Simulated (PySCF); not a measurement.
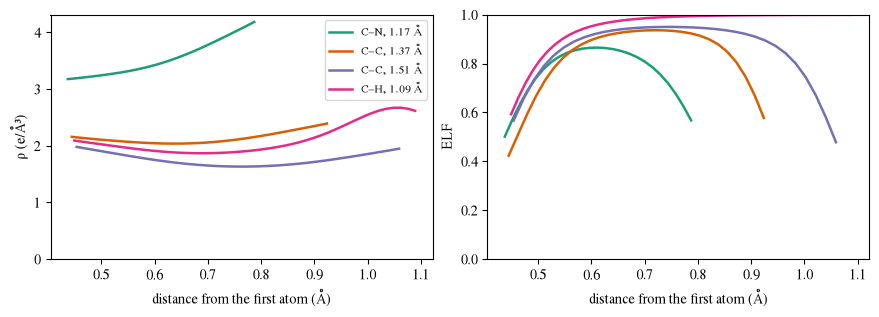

Figure. C₆H₇N₂ (SMILES CC(C)[C-](C#N)C#N) (charge −1). Electron density and ELF along straight lines between neighbouring atoms. The curves leave out the atomic cores.

Geometry: GFN2-xTB.

Theory: PBE0/pcSseg-1, SCF density, gas phase, non-relativistic (PySCF).

```xyz
15

C    -0.9989   -0.7357    1.0115
C    -0.1390   -0.4676   -0.2308
C    -0.9412    0.3540   -1.2485
C     1.1455    0.2391    0.1431
C     1.0956    1.4735    0.7357
N     1.0273    2.5240    1.2376
C     2.3507   -0.3566   -0.1115
N     3.3626   -0.8895   -0.3415
H    -0.4503   -1.3518    1.7232
H    -1.2445    0.2078    1.4977
H    -1.9279   -1.2487    0.7511
H     0.1223   -1.4325   -0.6900
H    -1.1858    1.3268   -0.8236
H    -1.8694   -0.1516   -1.5261
H    -0.3513    0.5168   -2.1498
```

Question: What kind of bonding do the profiles show?

Answer: C–N (1.17 Å): the density is about 3.4 e/Å³ at the midpoint; the ELF peaks at about 0.85 between the atoms; a multiple bond.
C–C (1.37 Å): ρ is about 2 e/Å³ halfway; the ELF peaks at about 0.95 between the atoms (a covalent bond).
C–C (1.51 Å): ρ is about 1.6 e/Å³ halfway; the ELF peaks at about 0.95 between the atoms, as expected for localised, covalent bonding.
C–H (1.09 Å): the density is about 2 e/Å³ at the midpoint; the ELF climbs to about 1 towards the hydrogen, as it does in any bond to H (a covalent bond by its length).

The PBE0/pcSseg-1 NMR shielding run behind this (15 atoms in its input) took 51 s on one thread (processor not recorded).
